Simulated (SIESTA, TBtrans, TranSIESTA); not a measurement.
# Transport through Au(111) with the stacking steps - -, part 3 of 3

A study of how the conductance of Au(111) with the stacking steps - - changes with the level of theory. The current runs along the third cell vector; the first and last atoms are layers of the leads.

SIESTA 5.4.2, TranSIESTA 5.4.2 and TBtrans 5.4.2; PBE, numerical atomic orbitals (DZP), PseudoDojo norm-conserving files converted to PSML; other levels are named step by step (the session's first sound run).

So far, transmission at the Fermi level: 0.795 in steps 4, 6 and 8.

### Step 10. Transmission at zero bias, case basis DZ

This step: PBE, numerical atomic orbitals (DZ), PseudoDojo norm-conserving files converted to PSML; open system by non-equilibrium Green functions (TBtrans 5.4.2).

File TBT.fdf:

```
TS.Voltage 0 eV
%block TBT.k
  18 0 0 0.0
  0 18 0 0.0
  0 0 1 0.0
%endblock TBT.k
%block TBT.Contour.line
  from -1.02 eV to 1.02 eV
  delta 0.04 eV
  method mid-rule
%endblock TBT.Contour.line
TBT.T.Bulk true
TBT.DOS.Gf true
TBT.T.Eig 0
TBT.Elecs.Eta 0.0001 eV
%include DEV.fdf
```

Run with:

```bash
$ OMP_NUM_THREADS=1 mpirun -n 4 tbtrans TBT.fdf > dz.tbt0.out
```

What it wrote:

```text
[set-up: chosen lines alone; mixer, timer, moment and ruler lines and repeats of a warning are left out throughout]
                           *  WELCOME TO TBtrans  *
reinit: Reading from file TBT.fdf
reinit: System Label: DEV
tbt: Number of transport k-points = 164
tbt: Electronic temperature (reference)             =  300.0000 K
tbt: No applied bias
tbt:           >> Electrodes <<
tbt: >> Left
tbt:   Chemical shift                               =    0.000000 eV
tbt:   Electronic temperature                       =  300.000000 K
[...]
tbt:   Electronic temperature                       =  300.000000 K
tbt:   Electrode self-energy imaginary Eta          =  0.1000E-03 eV
ts:              >> TBtrans contour <<
 Left principal cell is perfect!
 Right principal cell is perfect!
Region (10): [A]-device
  [ 4 -- 13 ]
  [ 1 -- 3 ]
  [ 4 -- 5 ]
  [ 14 -- 16 ]
  [ 12 -- 13 ]
Region (6): [TRI] device region
tbt: [memory] sum of electrode and sparse: 2.330 MB
tbt: Estimated file size of DEV.TBT.nc: 8.272 MB
[...]
Currents (ensure entire Fermi function window):
Left -> Right, V [V] / I [A]:  0.00000     V /  0.00000     A
Left -> Right, V [V] / P [W]:  0.00000     V /  0.00000     W
```

It took 34 s on 4 MPI ranks of Arm Neoverse V1, shared host; peak memory 0.19 GiB.

One spin. The transmission by energy, zero at the Fermi level:

```csv
energy (eV),transmission
-1.000,0.651
-0.800,0.651
-0.600,0.705
-0.400,0.744
-0.200,0.780
0.000,0.781
0.200,0.805
0.400,0.872
0.600,0.908
0.800,0.910
1.000,0.910
```

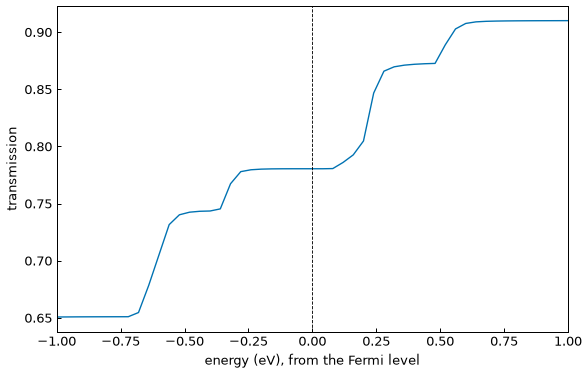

Transmission, plotted against energy.

The conductance is 0.781 G0, 1.8 % under that of the case PBE, DZP. Per area that is a resistance of 0.00124 Ω µm².

### Step 11. Self-consistent junction, 0 V, case energy shift 0.02 Ry

This step: PBE, numerical atomic orbitals (DZP), PseudoDojo norm-conserving files converted to PSML; open system by non-equilibrium Green functions (TranSIESTA 5.4.2).

Changed here: energy shift 0.02 Ry. The energy shift sets how far the orbitals reach: a smaller one gives longer tails, which matter for tunnelling. The electrode was run again at this level first.

File DEV.fdf:

```
SystemLabel DEV
NumberOfAtoms 16
NumberOfSpecies 1
%block ChemicalSpeciesLabel
  1 79 Au
%endblock ChemicalSpeciesLabel
LatticeConstant 1.0 Ang
%block LatticeVectors
  2.948635 0.000000 0.000000
  1.474318 2.553593 0.000000
  0.000000 0.000000 38.520810
%endblock LatticeVectors
AtomicCoordinatesFormat Ang
%block AtomicCoordinatesAndAtomicSpecies
  0.000000 0.000000 1.203775 1
  1.474318 0.851198 3.611326 1
  2.948635 1.702395 6.018877 1
  0.000000 0.000000 8.426427 1
  1.474318 0.851198 10.833978 1
  2.948635 1.702395 13.241528 1
  1.474318 0.851198 15.649079 1
  0.000000 0.000000 18.056630 1
  1.474318 0.851198 20.464180 1
  2.948635 1.702395 22.871731 1
  0.000000 0.000000 25.279282 1
  1.474318 0.851198 27.686832 1
  2.948635 1.702395 30.094383 1
  0.000000 0.000000 32.501933 1
  1.474318 0.851198 34.909484 1
  2.948635 1.702395 37.317035 1
%endblock AtomicCoordinatesAndAtomicSpecies
XC.Functional GGA
XC.Authors PBE
PAO.BasisSize DZP
PAO.EnergyShift 0.02 Ry
PAO.SplitNorm 0.15
Mesh.Cutoff 300 Ry
ElectronicTemperature 300 K
Spin non-polarized
MaxSCFIterations 200
SCF.MustConverge true
SCF.DM.Tolerance 0.002
SCF.H.Tolerance 0.03 eV
TS.SCF.DM.Tolerance 0.0001
TS.SCF.H.Tolerance 2.205e-04 Ry
SCF.Mixer.Method Pulay
SCF.Mixer.Weight 0.05
SCF.Mixer.History 10
WriteMullikenPop 1
%block kgrid.MonkhorstPack
  10 0 0 0.0
  0 10 0 0.0
  0 0 2 0.0
%endblock kgrid.MonkhorstPack
%block TS.Elecs
  Left
  Right
%endblock TS.Elecs
%block TS.Elec.Left
  HS ELEC.TSHS
  DM-init bulk
  chemical-potential Left
  semi-inf-direction -A3
  electrode-position 1
  bulk true
  Eta 0.0001 eV
  Out-of-core true
  tbt.Out-of-core false
%endblock TS.Elec.Left
%block TS.Elec.Right
  HS ELEC.TSHS
  DM-init bulk
  chemical-potential Right
  semi-inf-direction +A3
  electrode-position end -1
  bulk true
  Eta 0.0001 eV
  Out-of-core true
  tbt.Out-of-core false
%endblock TS.Elec.Right
%block TS.ChemPots
  Left
  Right
%endblock TS.ChemPots
%block TS.ChemPot.Left
  mu V/2
  contour.eq
    begin
      C-Left
      T-Left
    end
%endblock TS.ChemPot.Left
%block TS.Contour.C-Left
  part circle
  from -130.0 eV + V/2 to -10 kT + V/2
  points 40
  method g-legendre
%endblock TS.Contour.C-Left
%block TS.Contour.T-Left
  part tail
  from prev to inf
  points 10
  method g-fermi
%endblock TS.Contour.T-Left
%block TS.ChemPot.Right
  mu -V/2
  contour.eq
    begin
      C-Right
      T-Right
    end
%endblock TS.ChemPot.Right
%block TS.Contour.C-Right
  part circle
  from -130.0 eV - V/2 to -10 kT - V/2
  points 40
  method g-legendre
%endblock TS.Contour.C-Right
%block TS.Contour.T-Right
  part tail
  from prev to inf
  points 10
  method g-fermi
%endblock TS.Contour.T-Right
TS.Elecs.Neglect.Principal true
TS.Contours.Eq.Pole 2.5 eV
%block TS.Contours.nEq
  neq
%endblock TS.Contours.nEq
%block TS.Contour.nEq.neq
  part line
  from -|V|/2 - 5 kT to |V|/2 + 5 kT
  delta 0.02 eV
  method mid-rule
%endblock TS.Contour.nEq.neq
Diag.ParallelOverK true
SaveElectrostaticPotential true
DM.UseSaveDM true
SolutionMethod transiesta
TS.Voltage 0 eV
TS.SCF.dQ.Converge false
TS.Contours.nEq.Eta 0.005 eV
```

Run with:

```bash
$ OMP_NUM_THREADS=1 mpirun -n 4 siesta DEV.fdf > short.scf0.out
```

What it wrote:

```text
[...]
initatomlists: Number of atoms, orbitals, and projectors:     16   304   400
siesta: k-grid: Number of k-points = 116
ts: Voltage                                         =    0.0000 Volts
Attempting to read DM, EDM from TSDE file... Failed...
Attempting to read DM from file... Failed...
InitMesh: MESH = 30 x 30 x 432 = 388800
[...]
iscf     Eharris(eV)        E_KS(eV)     FreeEng(eV)     dDmax    Ef(eV) dHmax(eV)
[...]
ts-scf:   10   -71828.896089   -71828.890354   -71828.890354  0.000401 -2.171789  0.095781
[...]
ts-scf:   12   -71828.889404   -71828.890294   -71828.890294  0.000069 -2.171789  0.007817
ts-q:   189.476    56.477     0.524    56.477     0.524  0.173E-02
ts-scf:   13   -71828.890899   -71828.890529   -71828.890529  0.000044 -2.171789  0.001398
[...]
SCF Convergence by DM+H criterion
max |DM_out - DM_in|         :     0.0000436615
max |H_out - H_in|      (eV) :     0.0013982758
     Q(TS) - Q(dev)          :     0.0017297381
SCF cycle converged after 13 iterations
Total charge                  [Q]  :    304.00173
Excess charge                [dQ]  :  1.72974E-03
siesta:         Total =  -64485.465312
siesta:         Fermi =      -2.171789
Job completed
```

It took 2.2 min on 4 MPI ranks; peak memory 0.81 GiB.

The open region is not held to a fixed charge; it ends 0.0017 electron over neutrality, which is small.

### Step 12. Transmission at zero bias, case energy shift 0.02 Ry

This step: PBE, numerical atomic orbitals (DZP), PseudoDojo norm-conserving files converted to PSML; open system by non-equilibrium Green functions (TBtrans 5.4.2).

TBT.fdf is that of step 10.

Run with:

```bash
$ OMP_NUM_THREADS=1 mpirun -n 4 tbtrans TBT.fdf > short.tbt0.out
```

What it wrote:

```text
[set-up: chosen lines alone; mixer, timer, moment and ruler lines and repeats of a warning are left out throughout]
                           *  WELCOME TO TBtrans  *
reinit: Reading from file TBT.fdf
reinit: System Label: DEV
tbt: Number of transport k-points = 164
tbt: Electronic temperature (reference)             =  300.0000 K
tbt: No applied bias
tbt:           >> Electrodes <<
tbt: >> Left
tbt:   Chemical shift                               =    0.000000 eV
tbt:   Electronic temperature                       =  300.000000 K
[...]
tbt:   Electronic temperature                       =  300.000000 K
tbt:   Electrode self-energy imaginary Eta          =  0.1000E-03 eV
ts:              >> TBtrans contour <<
 Left principal cell is perfect!
 Right principal cell is perfect!
Region (10): [A]-device
  [ 4 -- 13 ]
  [ 1 -- 3 ]
  [ 4 -- 5 ]
  [ 14 -- 16 ]
  [ 12 -- 13 ]
Region (6): [TRI] device region
tbt: [memory] sum of electrode and sparse: 3.891 MB
tbt: Estimated file size of DEV.TBT.nc: 9.804 MB
[...]
Currents (ensure entire Fermi function window):
Left -> Right, V [V] / I [A]:  0.00000     V /  0.00000     A
Left -> Right, V [V] / P [W]:  0.00000     V /  0.00000     W
```

It took 49 s on 4 MPI ranks; peak memory 0.2 GiB.

One spin. Table of transmission by energy, zero at the Fermi level:

```
energy (eV)  transmission
     -1.000         0.656
     -0.800         0.652
     -0.600         0.664
     -0.400         0.672
     -0.200         0.761
      0.000         0.798
      0.080         0.802
      0.200         0.798
      0.400         0.783
      0.600         0.827
      0.800         0.867
      1.000         0.870
```

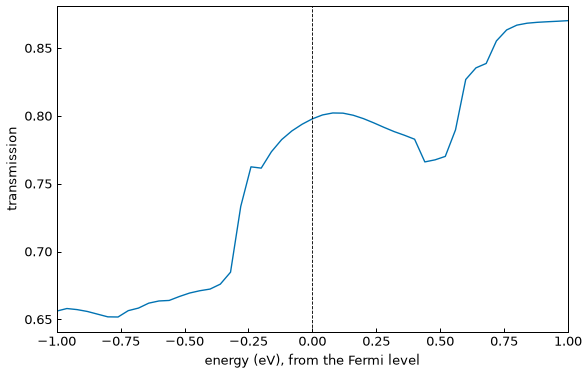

Transmission against energy.

The conductance is 0.797 G0, within 0.5 % of that of the case PBE, DZP. Per area that is a resistance of 0.00122 Ω µm².

### Step 13. The ladder of levels

This step: transmission of one junction over levels of basis, functional and code, with cost (SIESTA post-processed).

The levels are set side by side. They share one geometry, unless a row names other leads, so they differ by the settings that each row names.

Times from shared hosts. Ladder, by row:

```csv
level,program,"T at E_F, sum over listed spins",conductance (G0),r.m.s. of T(E) from the first row,"core-minutes, all zero-bias steps"
"PBE, DZP",TBtrans,0.7955,0.795,0,12.58
"basis TZP, energy shift 0.002 Ry",TBtrans,0.7952,0.7948,0.004286,33.15
basis TZP,TBtrans,0.7955,0.795,0.002118,25
basis DZ,TBtrans,0.7805,0.7807,0.05306,7.48
energy shift 0.02 Ry,TBtrans,0.7978,0.7969,0.005642,12.66
```

1e-10 stands for smaller values and for energies where a level's lead has no channel. Transmission against energy, zero at the Fermi level:

```csv
energy (eV),"PBE, DZP","basis TZP, energy shift 0.002 Ry",basis TZP,basis DZ,energy shift 0.02 Ry
-1.0000,0.656,0.656,0.656,0.651,0.656
-0.7600,0.654,0.655,0.653,0.651,0.652
-0.5200,0.664,0.664,0.664,0.740,0.667
-0.2400,0.766,0.767,0.764,0.780,0.762
0.0000,0.795,0.795,0.795,0.781,0.798
0.1200,0.802,0.803,0.803,0.786,0.802
0.2400,0.799,0.800,0.799,0.847,0.795
0.4800,0.770,0.789,0.769,0.873,0.768
0.7200,0.855,0.874,0.857,0.910,0.855
0.7600,0.863,0.864,0.864,0.910,0.863
1.0000,0.871,0.872,0.872,0.910,0.870
```

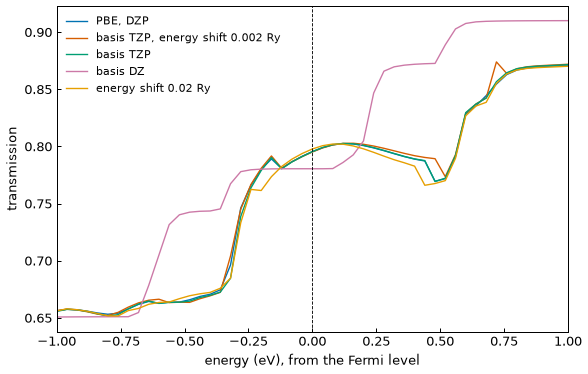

Transmission against energy.

### Step 14. The junction at zero bias: basis = "SZ"

This step: PBE, numerical atomic orbitals (SZ), PseudoDojo norm-conserving files converted to PSML; open system by non-equilibrium Green functions (TranSIESTA 5.4.2).

Changed here: basis SZ. A smaller basis is cheaper as a rule and a larger one more complete; the conductance shows what that is worth. The electrode was run again at this level first.

Changes to DEV.fdf since step 11:

```diff
@@ -33,4 +33,4 @@
 XC.Authors PBE
-PAO.BasisSize DZP
-PAO.EnergyShift 0.02 Ry
+PAO.BasisSize SZ
+PAO.EnergyShift 0.01 Ry
 PAO.SplitNorm 0.15
```

Run with:

```bash
$ OMP_NUM_THREADS=1 mpirun -n 4 siesta DEV.fdf > dzp.v0.scf0.out
```

What it wrote:

```text
[...]
initatomlists: Number of atoms, orbitals, and projectors:     16   160   400
siesta: k-grid: Number of k-points = 116
ts: Voltage                                         =    0.0000 Volts
Attempting to read DM, EDM from TSDE file... Failed...
Attempting to read DM from file... Failed...
InitMesh: MESH = 30 x 30 x 432 = 388800
[...]
iscf     Eharris(eV)        E_KS(eV)     FreeEng(eV)     dDmax    Ef(eV) dHmax(eV)
[...]
ts-scf:   11   -72055.434136   -72055.436894   -72055.436894  0.000240  2.551872  0.103897
[...]
ts-scf:   13   -72055.430313   -72055.432511   -72055.432511  0.000186  2.551872  0.000148
ts-q:   189.956    56.957     0.042    56.957     0.042 -0.215E-02
ts-scf:   14   -72055.432520   -72055.432516   -72055.432516  0.000001  2.551872  0.000056
[...]
SCF Convergence by DM+H criterion
max |DM_out - DM_in|         :     0.0000005580
max |H_out - H_in|      (eV) :     0.0000563930
     Q(TS) - Q(dev)          :    -0.0021512820
SCF cycle converged after 14 iterations
Total charge                  [Q]  :    303.99785
Excess charge                [dQ]  : -2.15128E-03
siesta:         Total =  -64425.525584
siesta:         Fermi =       2.551872
Job completed
```

It took 22 s on 4 MPI ranks; peak memory 0.71 GiB.

The open region is not held to a fixed charge; it ends 0.0022 electron under neutrality, which is small.

### Step 15. Transmission at zero bias: basis = "SZ"

This step: PBE, numerical atomic orbitals (SZ), PseudoDojo norm-conserving files converted to PSML; open system by non-equilibrium Green functions (TBtrans 5.4.2).

TBT.fdf is that of step 12.

Run with:

```bash
$ OMP_NUM_THREADS=1 mpirun -n 4 tbtrans TBT.fdf > dzp.v0.tbt0.out
```

What it wrote:

```text
[set-up: chosen lines alone; mixer, timer, moment and ruler lines and repeats of a warning are left out throughout]
                           *  WELCOME TO TBtrans  *
reinit: Reading from file TBT.fdf
reinit: System Label: DEV
tbt: Number of transport k-points = 164
tbt: Electronic temperature (reference)             =  300.0000 K
tbt: No applied bias
tbt:           >> Electrodes <<
tbt: >> Left
tbt:   Chemical shift                               =    0.000000 eV
tbt:   Electronic temperature                       =  300.000000 K
[...]
tbt:   Electronic temperature                       =  300.000000 K
tbt:   Electrode self-energy imaginary Eta          =  0.1000E-03 eV
ts:              >> TBtrans contour <<
 Left principal cell is perfect!
 Right principal cell is perfect!
Region (10): [A]-device
  [ 4 -- 13 ]
  [ 1 -- 3 ]
  [ 4 -- 5 ]
  [ 14 -- 16 ]
  [ 12 -- 13 ]
Region (6): [TRI] device region
tbt: [memory] sum of electrode and sparse: 1.189 MB
tbt: Estimated file size of DEV.TBT.nc: 5.209 MB
[...]
Currents (ensure entire Fermi function window):
Left -> Right, V [V] / I [A]:  0.00000     V /  0.00000     A
Left -> Right, V [V] / P [W]:  0.00000     V /  0.00000     W
```

It took 11 s on 4 MPI ranks; peak memory 0.21 GiB.

One spin. Table of transmission by energy, zero at the Fermi level:

```csv
energy (eV),transmission
-1.000,0.725
-0.800,0.744
-0.600,0.780
-0.400,0.781
-0.200,0.781
0.000,0.834
0.200,0.873
0.400,0.873
0.600,0.908
0.800,0.908
1.000,0.917
```

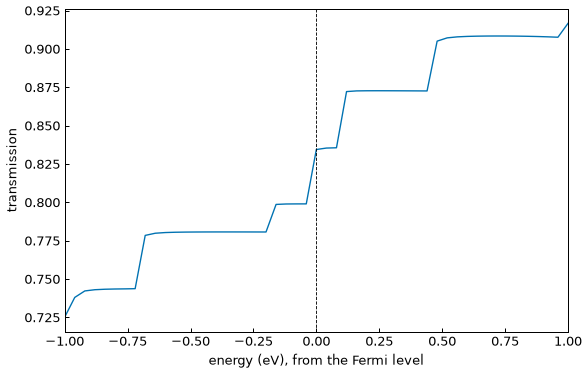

Transmission, plotted against energy.

The conductance is 0.824 G0, 3.7 % over that of the case PBE, DZP. Per area that is a resistance of 0.00118 Ω µm².

### Step 16. Results

```
conductance, PBE, DZP                         : 0.795 G₀
conductance, basis TZP, energy shift 0.002 Ry : 0.795 G₀
conductance, basis TZP                        : 0.795 G₀
conductance, basis DZ                         : 0.781 G₀
conductance, energy shift 0.02 Ry             : 0.797 G₀
conductance, basis SZ                         : 0.824 G₀
```

The conductance is 0.795 G0 by PBE, DZP and spans 0.781 (basis DZ) to 0.797 G0 (energy shift 0.02 Ry) over the 5 levels of the ladder counted here; side tests aren't counted. So the choice moves it by 2.1 %; the share of each level's own lead channels that is reflected runs from 0.23 to 1.3 %. In the case PBE, DZP the junction passes 99 % of what the lead's channels allow, close to ballistic. Among rungs that give a conductance the cost spans 7.5 to 33 core-minutes on shared hosts, where costs within about 30 % count as alike and the number of cycles enters too; among the ladder's rungs the cheapest within 10 % of the conductance by PBE, DZP is basis DZ, a match at the Fermi level that need not hold over the whole curve. The geometry stands as built, unrelaxed. The transverse mesh and the energy step were not refined, so the conductance is not shown to be converged. TranSIESTA warns that the electrodes have fewer than the 20 k-points along the current that it recommends. Spin-orbit coupling is left out. Of the session's 19 records, 5 are not shown: repeated electrode runs and relaxations, cycles of the same form as earlier ones, some side tests of settings, or summaries that rest on unsound runs.

[Logs are printed without paths, hosts, clocks, repeated set-up lines and the standing remarks that a program may print on its own settings, such as how far it seeks lower states.]

[Hosts, paths, dates, database ids (printed as entryN), source tags and the programs' standing remarks are cut or masked in the printed files.]

[The hand estimate by Mott's formula is printed only where it lies within 25 % of the full integral.]
